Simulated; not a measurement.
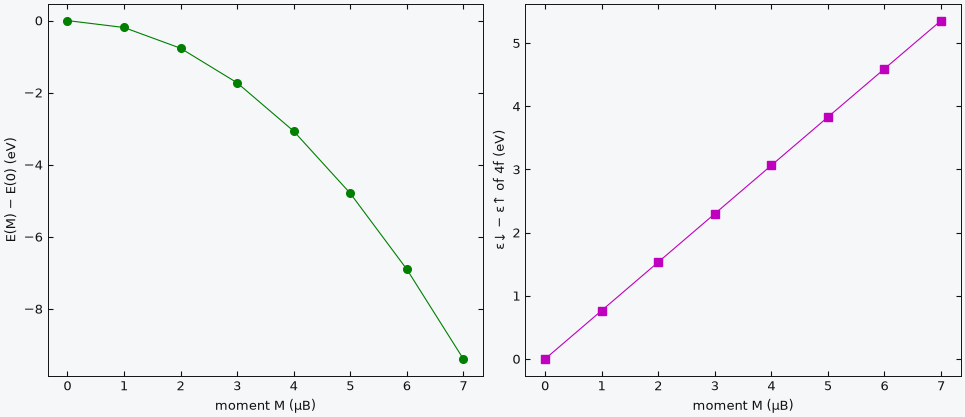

For Gd³⁺ in [Xe] 4f7, the spin moment of the 4f shell is fixed at a series of values. All numbers are computed, not measured: scalar-relativistic Kohn-Sham, PBEsol, spin-polarised, spherical densities, point nucleus (the in-house radial solver). The plot shows the energy and the exchange splitting.

Describe both curves.

The energy falls with the moment, to −9.39 eV at M = 7 μB, the largest moment run, in line with Hund's first rule (at fractional spins the functional's fractional-spin error adds to the fall). A fit E = −I M²/4 gives an exchange integral I of about 0.77 eV, and the exchange splitting grows nearly in proportion to M, to 5.36 eV (0.77 eV per μB).

Timing: 8 timed runs behind this took 0.36 to 0.37 s of wall time each (median 0.36 s), on one thread (processor not recorded).
